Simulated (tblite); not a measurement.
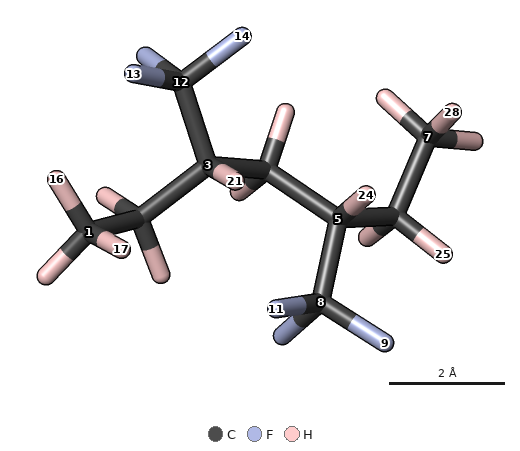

The structure as given in the input (stick view, seen at a tilt; atoms are numbered from 1 in the order of the input). Bond lengths as drawn: C–C 1.52 to 1.56 Å, C–F 1.35 to 1.36 Å and C–H 1.08 to 1.11 Å.

# Run report: C9H14F6, geometry relaxation

The run: geometry relaxation of C9H14F6. Method and program: GFN2-xTB geometry optimisation, gas phase (tblite 0.8.0).

Log:
```
step      E/eV     max force
  0   -1492.65032    0.969
  1   -1492.72470    0.466
  2   -1492.75127    0.312
  3   -1492.75921    0.102
  4   -1492.76114    0.103
  5   -1492.76303    0.103
  6   -1492.76486    0.091
  7   -1492.76647    0.085
  8   -1492.76762    0.065
  9   -1492.76858    0.064
 10   -1492.76950    0.063
 11   -1492.77040    0.060
 12   -1492.77126    0.061
 13   -1492.77217    0.076
 14   -1492.77309    0.080
 15   -1492.77383    0.058
 16   -1492.77431    0.037
 17   -1492.77431    0.037
 18   -1492.77450    0.031
 19   -1492.77496    0.033
 20   -1492.77509    0.034
 21   -1492.77550    0.031
 22   -1492.77577    0.034
 23   -1492.77611    0.042
 24   -1492.77639    0.042
 25   -1492.77668    0.036
 26   -1492.77698    0.034
 27   -1492.77730    0.039
 28   -1492.77761    0.036
 29   -1492.77789    0.034
 30   -1492.77817    0.037
 31   -1492.77852    0.034
 32   -1492.77895    0.043
 33   -1492.77944    0.053
 34   -1492.77993    0.049
 35   -1492.78044    0.045
 36   -1492.78103    0.048
 37   -1492.78170    0.046
 38   -1492.78223    0.041
 39   -1492.78252    0.037
 40   -1492.78271    0.027
 41   -1492.78291    0.030
 42   -1492.78312    0.035
 43   -1492.78332    0.026
 44   -1492.78347    0.020
 45   -1492.78358    0.020
 46   -1492.78370    0.019
 47   -1492.78384    0.022
 48   -1492.78401    0.031
 49   -1492.78425    0.036
 50   -1492.78456    0.039
 51   -1492.78493    0.038
 52   -1492.78530    0.035
 53   -1492.78560    0.034
 54   -1492.78583    0.032
 55   -1492.78604    0.030
 56   -1492.78625    0.034
 57   -1492.78651    0.032
 58   -1492.78676    0.033
 59   -1492.78698    0.039
 60   -1492.78712    0.031
 61   -1492.78732    0.028
 62   -1492.78753    0.027
 63   -1492.78772    0.028
 64   -1492.78790    0.030
 65   -1492.78811    0.033
 66   -1492.78833    0.032
 67   -1492.78858    0.032
 68   -1492.78879    0.027
 69   -1492.78894    0.026
 70   -1492.78908    0.024
 71   -1492.78919    0.019
 72   -1492.78926    0.015
 73   -1492.78931    0.015
 74   -1492.78936    0.016
 75   -1492.78942    0.015
 76   -1492.78948    0.014
 77   -1492.78955    0.013
 78   -1492.78961    0.015
 79   -1492.78967    0.013
 80   -1492.78972    0.014
 81   -1492.78978    0.014
 82   -1492.78985    0.016
 83   -1492.78993    0.017
 84   -1492.78999    0.012
 85   -1492.79003    0.013
 86   -1492.79007    0.012
 87   -1492.79009    0.009
 88   -1492.79011    0.008
 89   -1492.79013    0.008
 90   -1492.79014    0.008
 91   -1492.79016    0.012
 92   -1492.79019    0.011
 93   -1492.79022    0.011
 94   -1492.79024    0.012
 95   -1492.79027    0.011
 96   -1492.79030    0.012
 97   -1492.79033    0.010
 98   -1492.79035    0.009
 99   -1492.79037    0.009
100   -1492.79040    0.011
101   -1492.79044    0.013
102   -1492.79048    0.011
103   -1492.79052    0.011
104   -1492.79055    0.011
105   -1492.79059    0.014
106   -1492.79063    0.012
107   -1492.79067    0.012
108   -1492.79070    0.010
109   -1492.79073    0.011
110   -1492.79076    0.012
111   -1492.79080    0.011
112   -1492.79083    0.012
113   -1492.79086    0.014
114   -1492.79090    0.017
115   -1492.79095    0.016
116   -1492.79101    0.016
117   -1492.79108    0.018
118   -1492.79116    0.017
119   -1492.79123    0.022
120   -1492.79129    0.016
121   -1492.79133    0.011
122   -1492.79136    0.010
123   -1492.79138    0.011
124   -1492.79141    0.012
125   -1492.79143    0.011
126   -1492.79146    0.013
127   -1492.79149    0.013
128   -1492.79152    0.011
129   -1492.79156    0.011
130   -1492.79159    0.016
131   -1492.79163    0.018
132   -1492.79168    0.017
133   -1492.79173    0.017
134   -1492.79177    0.014
135   -1492.79180    0.011
136   -1492.79183    0.011
137   -1492.79186    0.010
138   -1492.79188    0.010
139   -1492.79190    0.008
140   -1492.79192    0.008
141   -1492.79195    0.009
142   -1492.79197    0.007
143   -1492.79199    0.006
144   -1492.79200    0.007
145   -1492.79201    0.008
146   -1492.79202    0.008
147   -1492.79204    0.007
148   -1492.79205    0.006
149   -1492.79206    0.006
150   -1492.79207    0.005
151   -1492.79208    0.007
152   -1492.79209    0.007
153   -1492.79210    0.006
154   -1492.79211    0.007
155   -1492.79212    0.007
156   -1492.79213    0.005
157   -1492.79213    0.004
158   -1492.79214    0.004
```

Trajectory as extended XYZ (Å, eV, eV/Å), 8 of the 12 frames kept, from step=0 to step=158:
```
29
Properties=species:S:1:pos:R:3:forces:R:3 step=0 energy=-1492.65032
C    -2.9794   -1.7545    0.6133   -0.8330  -0.0120   0.1850
C    -1.9204   -1.0312   -0.2046    0.3750  -0.3610   0.4780
C    -1.1686    0.0715    0.5883   -0.2070  -0.1050  -0.7330
C     0.0952    0.5218   -0.1959    0.2050  -0.1290   0.7880
C     1.4311   -0.0501    0.3721   -0.1270   0.7620  -0.5850
C     2.6336    0.5218   -0.4201    0.3710  -0.0580   0.2490
C     2.8193    2.0310   -0.2780   -0.0710   0.2100   0.2510
C     1.5094   -1.5705    0.3343   -0.2630   0.1390  -0.0520
F     2.6991   -2.0220    0.7914   -0.5930   0.0130  -0.2360
F     1.3395   -2.0489   -0.9198    0.1380  -0.0280   0.5490
F     0.5483   -2.1353    1.1062    0.5910  -0.1080  -0.2590
C    -2.0890    1.2828    0.8231    0.2830  -0.3010  -0.0330
F    -3.1753    0.9728    1.5676    0.5270   0.4770  -0.4250
F    -1.4139    2.2506    1.4939   -0.4670  -0.1740  -0.2220
F    -2.5137    1.8294   -0.3409    0.0450  -0.1390   0.6620
H    -3.8432   -1.0997    0.8365    0.4700  -0.3650  -0.1290
H    -2.5847   -2.1170    1.5661    0.0340   0.0660  -0.2430
H    -3.3684   -2.6169    0.0519    0.2090   0.3100   0.1830
H    -2.3695   -0.6176   -1.0975   -0.0800   0.2550  -0.1830
H    -1.1929   -1.7902   -0.5249   -0.0880   0.3060   0.0550
H    -0.8921   -0.2966    1.5770   -0.0630  -0.0110   0.0460
H     0.1566    1.6103   -0.1560    0.1540  -0.0440   0.1190
H     0.0088    0.2626   -1.2373   -0.1010  -0.2670  -0.3910
H     1.5205    0.2575    1.4119    0.0380  -0.0480   0.2240
H     3.5602    0.0508   -0.0540   -0.3130   0.0000  -0.0460
H     2.5411    0.2688   -1.4754   -0.1160  -0.0590  -0.0420
H     2.0250    2.5856   -0.7802    0.1040  -0.0760   0.0960
H     2.8350    2.3255    0.7829   -0.0120  -0.1230  -0.4130
H     3.7687    2.3356   -0.7286   -0.2110  -0.1310   0.1060
29
Properties=species:S:1:pos:R:3:forces:R:3 step=28 energy=-1492.77761
C    -2.9893   -1.7657    0.6180    0.0050   0.0070   0.0040
C    -1.9383   -1.0334   -0.2076    0.0230   0.0120  -0.0110
C    -1.1705    0.0514    0.5671    0.0270   0.0100  -0.0120
C     0.1011    0.4967   -0.1893    0.0080   0.0060  -0.0150
C     1.4281   -0.0237    0.3815   -0.0160  -0.0010  -0.0020
C     2.6286    0.5338   -0.4061   -0.0110  -0.0160   0.0110
C     2.8045    2.0409   -0.2621   -0.0020  -0.0060  -0.0030
C     1.5024   -1.5477    0.3419   -0.0010   0.0120   0.0030
F     2.6993   -2.0092    0.7372    0.0030   0.0170  -0.0070
F     1.2936   -2.0445   -0.8873   -0.0050   0.0130   0.0060
F     0.6079   -2.1445    1.1480    0.0100   0.0010   0.0020
C    -2.0468    1.2780    0.8016    0.0040   0.0050  -0.0050
F    -3.1307    1.0303    1.5454    0.0030   0.0090   0.0100
F    -1.3765    2.2511    1.4506    0.0150  -0.0050   0.0100
F    -2.4857    1.8318   -0.3391    0.0150  -0.0160  -0.0280
H    -3.8221   -1.1188    0.8729   -0.0210   0.0060   0.0160
H    -2.5527   -2.1485    1.5366    0.0250  -0.0180   0.0080
H    -3.3740   -2.6063    0.0473   -0.0130  -0.0040  -0.0060
H    -2.4046   -0.5805   -1.0854   -0.0050   0.0220   0.0080
H    -1.2121   -1.7633   -0.5634    0.0030  -0.0190  -0.0070
H    -0.9150   -0.3183    1.5657   -0.0060  -0.0040  -0.0140
H     0.1670    1.5848   -0.1732   -0.0210   0.0000   0.0050
H     0.0211    0.1936   -1.2353   -0.0090  -0.0180   0.0010
H     1.5169    0.2608    1.4361    0.0020   0.0050  -0.0140
H     3.5362    0.0458   -0.0465   -0.0030  -0.0110   0.0140
H     2.5094    0.2757   -1.4608   -0.0060   0.0050   0.0080
H     2.0091    2.5894   -0.7576   -0.0210   0.0030   0.0120
H     2.8288    2.3296    0.7857   -0.0140  -0.0110   0.0060
H     3.7443    2.3389   -0.7183    0.0130  -0.0020  -0.0030
29
Properties=species:S:1:pos:R:3:forces:R:3 step=43 energy=-1492.78332
C    -2.9791   -1.7759    0.6316    0.0140   0.0010   0.0030
C    -1.9605   -1.0244   -0.2188   -0.0090  -0.0030   0.0040
C    -1.1668    0.0462    0.5498   -0.0110  -0.0140  -0.0150
C     0.1022    0.4720   -0.2200   -0.0180   0.0010  -0.0050
C     1.4247   -0.0243    0.3779   -0.0130   0.0070  -0.0010
C     2.6297    0.5402   -0.3941   -0.0010  -0.0030  -0.0010
C     2.7858    2.0475   -0.2343    0.0070  -0.0040   0.0040
C     1.5029   -1.5478    0.3547    0.0050   0.0010  -0.0070
F     2.7151   -2.0052    0.7033   -0.0020  -0.0010   0.0180
F     1.2431   -2.0593   -0.8586    0.0090  -0.0030  -0.0070
F     0.6407   -2.1333    1.2038    0.0020   0.0010  -0.0130
C    -2.0181    1.2904    0.7821    0.0060  -0.0130  -0.0050
F    -3.1108    1.0707    1.5216    0.0090   0.0030  -0.0020
F    -1.3269    2.2498    1.4297   -0.0090  -0.0050  -0.0010
F    -2.4384    1.8463   -0.3655    0.0060   0.0100   0.0100
H    -3.7792   -1.1265    0.9751    0.0220  -0.0130  -0.0030
H    -2.4919   -2.2191    1.4970   -0.0010  -0.0010  -0.0010
H    -3.4190   -2.5762    0.0413   -0.0050   0.0180   0.0140
H    -2.4599   -0.5496   -1.0671    0.0040  -0.0140   0.0060
H    -1.2485   -1.7486   -0.6167   -0.0190   0.0140   0.0060
H    -0.9092   -0.3288    1.5455   -0.0130   0.0110  -0.0100
H     0.1567    1.5601   -0.2450    0.0060   0.0000  -0.0020
H     0.0264    0.1276   -1.2533    0.0040   0.0000  -0.0040
H     1.4939    0.2753    1.4291    0.0030  -0.0040   0.0070
H     3.5371    0.0577   -0.0270    0.0020  -0.0020   0.0100
H     2.5236    0.2871   -1.4510   -0.0060   0.0060  -0.0080
H     1.9731    2.5897   -0.7093    0.0130   0.0040   0.0070
H     2.8177    2.3187    0.8180   -0.0090   0.0060   0.0030
H     3.7155    2.3677   -0.6965    0.0020  -0.0030  -0.0060
29
Properties=species:S:1:pos:R:3:forces:R:3 step=71 energy=-1492.78919
C    -2.9501   -1.7944    0.6871    0.0000  -0.0080   0.0040
C    -2.0100   -1.0181   -0.2277   -0.0060   0.0000  -0.0010
C    -1.1777    0.0447    0.5089    0.0040   0.0050  -0.0050
C     0.0912    0.4406   -0.2773    0.0010   0.0060   0.0030
C     1.4082   -0.0225    0.3584   -0.0120  -0.0070  -0.0010
C     2.6278    0.5526   -0.3824   -0.0120  -0.0130   0.0070
C     2.7885    2.0554   -0.1876    0.0030  -0.0070   0.0010
C     1.5085   -1.5449    0.3483    0.0030   0.0030   0.0020
F     2.6973   -1.9826    0.7906    0.0040  -0.0010   0.0000
F     1.3463   -2.0626   -0.8792    0.0010   0.0010   0.0040
F     0.5936   -2.1415    1.1317    0.0070  -0.0080  -0.0060
C    -1.9972    1.3076    0.7464    0.0040   0.0010   0.0000
F    -3.1094    1.1069    1.4617   -0.0010   0.0150  -0.0050
F    -1.2895    2.2340    1.4231    0.0030   0.0030  -0.0040
F    -2.3798    1.8965   -0.3980   -0.0070  -0.0030   0.0050
H    -3.6753   -1.1442    1.1665    0.0000  -0.0050  -0.0050
H    -2.3808   -2.3109    1.4561    0.0040  -0.0010   0.0060
H    -3.4912   -2.5362    0.1058    0.0030  -0.0070   0.0010
H    -2.5768   -0.5352   -1.0265   -0.0040   0.0060  -0.0070
H    -1.3222   -1.7264   -0.6910   -0.0030  -0.0010  -0.0020
H    -0.9158   -0.3283    1.5039    0.0030   0.0160  -0.0010
H     0.1421    1.5266   -0.3559   -0.0030   0.0020  -0.0020
H     0.0245    0.0466   -1.2937    0.0100   0.0030   0.0130
H     1.4445    0.2871    1.4089    0.0000  -0.0100  -0.0090
H     3.5254    0.0573   -0.0073    0.0050   0.0070  -0.0060
H     2.5395    0.3224   -1.4463   -0.0040   0.0030   0.0040
H     1.9834    2.6125   -0.6580   -0.0020  -0.0030   0.0060
H     2.8109    2.3045    0.8703   -0.0080   0.0000   0.0050
H     3.7241    2.3805   -0.6338    0.0060   0.0030  -0.0080
29
Properties=species:S:1:pos:R:3:forces:R:3 step=86 energy=-1492.79007
C    -2.9388   -1.8025    0.7012    0.0030   0.0040  -0.0050
C    -2.0232   -1.0109   -0.2257    0.0050   0.0060  -0.0010
C    -1.1817    0.0516    0.5024    0.0020   0.0030   0.0030
C     0.0904    0.4340   -0.2847   -0.0040   0.0030  -0.0010
C     1.4043   -0.0282    0.3574   -0.0060   0.0000  -0.0010
C     2.6236    0.5519   -0.3791    0.0020  -0.0030  -0.0010
C     2.7849    2.0527   -0.1734    0.0010   0.0050   0.0010
C     1.5135   -1.5495    0.3430   -0.0030   0.0000  -0.0010
F     2.6966   -1.9798    0.8078    0.0000  -0.0050  -0.0010
F     1.3805   -2.0617   -0.8901   -0.0030  -0.0050  -0.0030
F     0.5872   -2.1568    1.1038   -0.0030  -0.0010   0.0010
C    -1.9940    1.3207    0.7328   -0.0010  -0.0010  -0.0010
F    -3.1078    1.1283    1.4482   -0.0010   0.0010  -0.0010
F    -1.2821    2.2476    1.4042    0.0020  -0.0040  -0.0010
F    -2.3746    1.9058   -0.4142   -0.0010  -0.0050  -0.0040
H    -3.6615   -1.1625    1.1978    0.0040   0.0100   0.0050
H    -2.3507   -2.3197    1.4555    0.0020   0.0030   0.0020
H    -3.4839   -2.5446    0.1240    0.0030  -0.0090   0.0020
H    -2.6096   -0.5239   -1.0080   -0.0020  -0.0040  -0.0030
H    -1.3413   -1.7108   -0.7102   -0.0020  -0.0010   0.0000
H    -0.9198   -0.3142    1.5001   -0.0020  -0.0020   0.0020
H     0.1452    1.5189   -0.3750   -0.0010   0.0030   0.0040
H     0.0264    0.0306   -1.2972   -0.0010  -0.0030   0.0010
H     1.4359    0.2777    1.4088    0.0000   0.0000   0.0000
H     3.5223    0.0541   -0.0109    0.0070  -0.0010   0.0040
H     2.5324    0.3298   -1.4442    0.0020   0.0030  -0.0070
H     1.9793    2.6128   -0.6391   -0.0070   0.0040   0.0020
H     2.8066    2.2946    0.8861   -0.0020  -0.0010   0.0080
H     3.7198    2.3821   -0.6179    0.0060  -0.0010  -0.0040
29
Properties=species:S:1:pos:R:3:forces:R:3 step=114 energy=-1492.79090
C    -2.9154   -1.8029    0.7299   -0.0040  -0.0030   0.0030
C    -2.0238   -1.0130   -0.2208   -0.0010   0.0010   0.0000
C    -1.1821    0.0605    0.4899    0.0030   0.0060   0.0010
C     0.0907    0.4367   -0.2981    0.0000  -0.0010   0.0020
C     1.3999   -0.0353    0.3470   -0.0090  -0.0030   0.0040
C     2.6247    0.5519   -0.3743   -0.0080  -0.0110   0.0030
C     2.7840    2.0488   -0.1411    0.0050   0.0020   0.0000
C     1.5016   -1.5571    0.3211    0.0020   0.0050  -0.0040
F     2.6804   -1.9979    0.7868    0.0030   0.0010  -0.0060
F     1.3697   -2.0587   -0.9165    0.0000  -0.0070   0.0000
F     0.5693   -2.1652    1.0745    0.0040   0.0070  -0.0030
C    -1.9987    1.3294    0.7040   -0.0010   0.0040   0.0010
F    -3.1120    1.1411    1.4213   -0.0040   0.0010  -0.0020
F    -1.2909    2.2671    1.3645    0.0010   0.0010  -0.0010
F    -2.3812    1.8986   -0.4503    0.0020  -0.0020  -0.0030
H    -3.6404   -1.1637    1.2248    0.0010  -0.0030   0.0000
H    -2.3091   -2.2964    1.4858   -0.0050  -0.0080  -0.0030
H    -3.4558   -2.5635    0.1728    0.0000  -0.0040   0.0090
H    -2.6293   -0.5379   -0.9954    0.0010   0.0060  -0.0100
H    -1.3457   -1.7106   -0.7132    0.0070  -0.0010   0.0020
H    -0.9195   -0.2920    1.4922   -0.0010   0.0020   0.0020
H     0.1524    1.5216   -0.3850   -0.0060  -0.0060  -0.0020
H     0.0261    0.0353   -1.3113   -0.0090   0.0010   0.0060
H     1.4251    0.2614    1.4012    0.0030  -0.0020   0.0030
H     3.5213    0.0477   -0.0095    0.0020  -0.0050   0.0020
H     2.5389    0.3484   -1.4435   -0.0010   0.0000  -0.0040
H     1.9689    2.6146   -0.5826   -0.0010   0.0100  -0.0030
H     2.8204    2.2691    0.9226    0.0010   0.0010   0.0100
H     3.7106    2.3900   -0.5934    0.0150   0.0070  -0.0040
29
Properties=species:S:1:pos:R:3:forces:R:3 step=129 energy=-1492.79156
C    -2.9028   -1.8071    0.7528    0.0050   0.0020  -0.0010
C    -2.0195   -1.0203   -0.2086    0.0040   0.0070   0.0010
C    -1.1857    0.0696    0.4876   -0.0020   0.0040   0.0000
C     0.0864    0.4402   -0.3045   -0.0050   0.0020   0.0020
C     1.3949   -0.0379    0.3374    0.0000   0.0040   0.0000
C     2.6239    0.5544   -0.3728   -0.0020   0.0050   0.0000
C     2.7963    2.0462   -0.1135   -0.0020  -0.0010   0.0010
C     1.4934   -1.5593    0.2972    0.0030   0.0000   0.0070
F     2.6766   -2.0068    0.7446    0.0060  -0.0090  -0.0010
F     1.3438   -2.0537   -0.9413    0.0010   0.0010   0.0070
F     0.5691   -2.1673    1.0602   -0.0040  -0.0060  -0.0010
C    -2.0098    1.3375    0.6787   -0.0020  -0.0010  -0.0030
F    -3.1271    1.1536    1.3909    0.0000   0.0000  -0.0030
F    -1.3108    2.2880    1.3306   -0.0030  -0.0030  -0.0020
F    -2.3869    1.8884   -0.4861   -0.0010  -0.0010  -0.0040
H    -3.6298   -1.1681    1.2446    0.0010   0.0000   0.0020
H    -2.2896   -2.2900    1.5097   -0.0030  -0.0060   0.0070
H    -3.4400   -2.5772    0.2058   -0.0030   0.0010   0.0010
H    -2.6297   -0.5597   -0.9888    0.0060  -0.0010  -0.0010
H    -1.3351   -1.7180   -0.6925   -0.0070   0.0030  -0.0040
H    -0.9236   -0.2641    1.4967    0.0040  -0.0040  -0.0080
H     0.1526    1.5247   -0.3930   -0.0030   0.0020   0.0040
H     0.0148    0.0385   -1.3171    0.0000   0.0030   0.0020
H     1.4167    0.2462    1.3953    0.0100   0.0040  -0.0020
H     3.5167    0.0381   -0.0150   -0.0040  -0.0020  -0.0100
H     2.5377    0.3700   -1.4457   -0.0010   0.0010   0.0040
H     1.9817    2.6270   -0.5370    0.0040  -0.0010   0.0030
H     2.8437    2.2458    0.9543   -0.0010   0.0000  -0.0050
H     3.7221    2.3894   -0.5674   -0.0040  -0.0040   0.0050
29
Properties=species:S:1:pos:R:3:forces:R:3 step=158 energy=-1492.79214
C    -2.8867   -1.8103    0.7761    0.0010   0.0000  -0.0010
C    -2.0139   -1.0263   -0.1974    0.0000   0.0000  -0.0010
C    -1.1889    0.0786    0.4853    0.0000   0.0010   0.0010
C     0.0848    0.4476   -0.3036    0.0000   0.0020  -0.0010
C     1.3937   -0.0412    0.3297   -0.0010   0.0000   0.0010
C     2.6184    0.5562   -0.3835   -0.0020  -0.0030   0.0010
C     2.8080    2.0384   -0.0842    0.0000  -0.0030   0.0000
C     1.4882   -1.5629    0.2834    0.0000   0.0010   0.0000
F     2.6738   -2.0156    0.7198   -0.0020   0.0000   0.0020
F     1.3279   -2.0536   -0.9551   -0.0010   0.0030  -0.0010
F     0.5678   -2.1700    1.0519    0.0010   0.0010   0.0010
C    -2.0250    1.3428    0.6472   -0.0020   0.0020   0.0010
F    -3.1514    1.1605    1.3453   -0.0020  -0.0010   0.0010
F    -1.3438    2.3087    1.2945    0.0020   0.0000   0.0010
F    -2.3897    1.8731   -0.5313    0.0020  -0.0010  -0.0020
H    -3.6087   -1.1694    1.2731    0.0010  -0.0020  -0.0010
H    -2.2665   -2.2908    1.5291   -0.0010  -0.0010  -0.0010
H    -3.4302   -2.5820    0.2376    0.0020  -0.0010   0.0020
H    -2.6313   -0.5788   -0.9793    0.0000   0.0000  -0.0010
H    -1.3271   -1.7227   -0.6789    0.0000   0.0000  -0.0020
H    -0.9292   -0.2371    1.5006    0.0000  -0.0010   0.0020
H     0.1575    1.5326   -0.3803   -0.0010   0.0030  -0.0010
H     0.0087    0.0572   -1.3203    0.0010  -0.0010  -0.0010
H     1.4238    0.2373    1.3888   -0.0020   0.0000   0.0020
H     3.5114    0.0213   -0.0550    0.0010   0.0010  -0.0020
H     2.5142    0.4031   -1.4595    0.0000  -0.0010   0.0010
H     1.9954    2.6384   -0.4840    0.0020   0.0000   0.0010
H     2.8654    2.2076    0.9883    0.0040  -0.0010  -0.0010
H     3.7336    2.3852   -0.5351   -0.0020   0.0010  -0.0020
```

This output came from the following input.

The input:
```
{"job": {"xc": "GFN2-xTB", "basis": "xTB", "kind": "relax"}, "charge": 0, "multiplicity": 1}
C     -2.979400    -1.754500     0.613300
C     -1.920400    -1.031200    -0.204600
C     -1.168600     0.071500     0.588300
C      0.095200     0.521800    -0.195900
C      1.431100    -0.050100     0.372100
C      2.633600     0.521800    -0.420100
C      2.819300     2.031000    -0.278000
C      1.509400    -1.570500     0.334300
F      2.699100    -2.022000     0.791400
F      1.339500    -2.048900    -0.919800
F      0.548300    -2.135300     1.106200
C     -2.089000     1.282800     0.823100
F     -3.175300     0.972800     1.567600
F     -1.413900     2.250600     1.493900
F     -2.513700     1.829400    -0.340900
H     -3.843200    -1.099700     0.836500
H     -2.584700    -2.117000     1.566100
H     -3.368400    -2.616900     0.051900
H     -2.369500    -0.617600    -1.097500
H     -1.192900    -1.790200    -0.524900
H     -0.892100    -0.296600     1.577000
H      0.156600     1.610300    -0.156000
H      0.008800     0.262600    -1.237300
H      1.520500     0.257500     1.411900
H      3.560200     0.050800    -0.054000
H      2.541100     0.268800    -1.475400
H      2.025000     2.585600    -0.780200
H      2.835000     2.325500     0.782900
H      3.768700     2.335600    -0.728600
```

The first line tells a small driver script what to run in tblite; the rest is the geometry in Å.

Launched with:
```bash
OMP_NUM_THREADS=1 python <driver script> task.json out
```

Key numbers:

```csv
quantity,value
outcome,converged
total energy,−1492.7921 eV
hardware,"1 CPU thread, shared host"
wall time,1.5 s
peak memory,0.23 GiB
```

Hardware used: one thread of Arm Neoverse V2. The machine was shared with other jobs.
